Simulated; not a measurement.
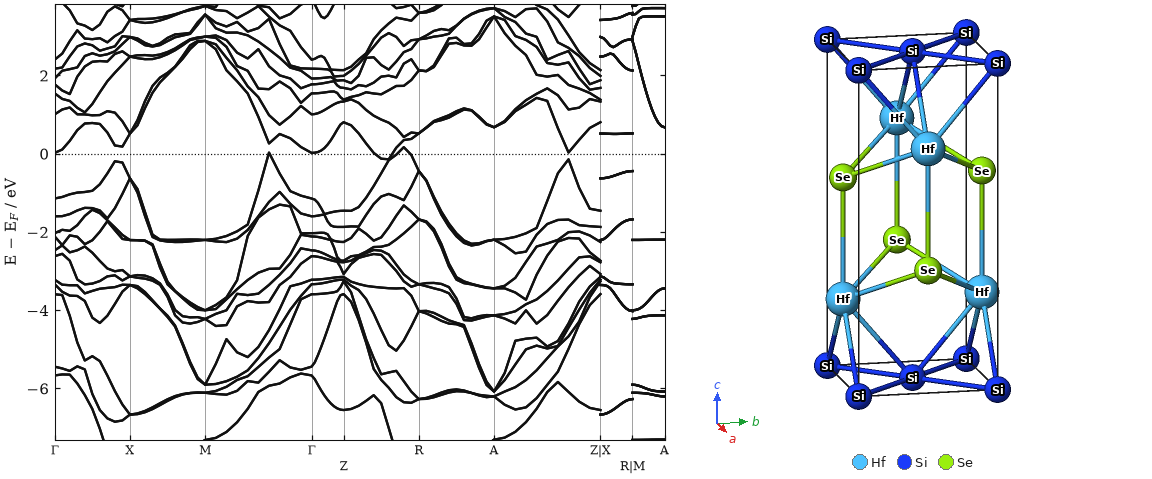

Band structure, beside the structure. Energies are counted from the Fermi level.

System: HfSiSe, space group P4/nmm (No. 129), 6 atoms in the cell, PbFCl type.

```
Hf Si Se
1.0
     3.60060    0.00000    0.00000
     0.00000    3.60060    0.00000
     0.00000    0.00000    8.45644
Hf Si Se
2 2 2
Direct
  0.50000 0.00000 0.25125
  0.00000 0.50000 0.74875
  0.00000 0.00000 0.00000
  0.50000 0.50000 0.00000
  0.50000 0.00000 0.62421
  0.00000 0.50000 0.37579
```

Computed with an electronic-structure code: DFT PBE, spin-orbit coupling, plane waves, PAW, 8×8×4 k mesh, 420 eV cutoff, Gaussian smearing of 0.05 eV.

Is there a gap at the Fermi level?

Answer. A metal: 4 spinor bands cross the Fermi level along this path (the two partners of a degenerate pair count as two).

Which levels at A lie nearest to the Fermi level?

Answer. At A the nearest levels lie 2.20 eV below and 0.68 eV above the Fermi level.

By band count a gap could open at this filling. What closes it?

Answer. The last band that the electron count would fill rises to 0.17 eV above the Fermi level between Z and R, leaving holes there, and the next band dips to 0.14 eV below it between Z and R, holding electrons: an overlap of 0.31 eV, small enough to call it a semimetal.

The PBE single point with spin-orbit coupling behind this (6 atoms in its input) took 61 s (wall time) on 8 threads of Intel Xeon Platinum 8488C (Sapphire Rapids), with a peak memory of 2.7 GiB. Command: `dft run input.yaml --threads 8 --pin off --max-ram 15360MiB --backend cpu --events-out ev --progress --plain --runs-dir out`. The host was shared, so the time is rough. The program was a development build.
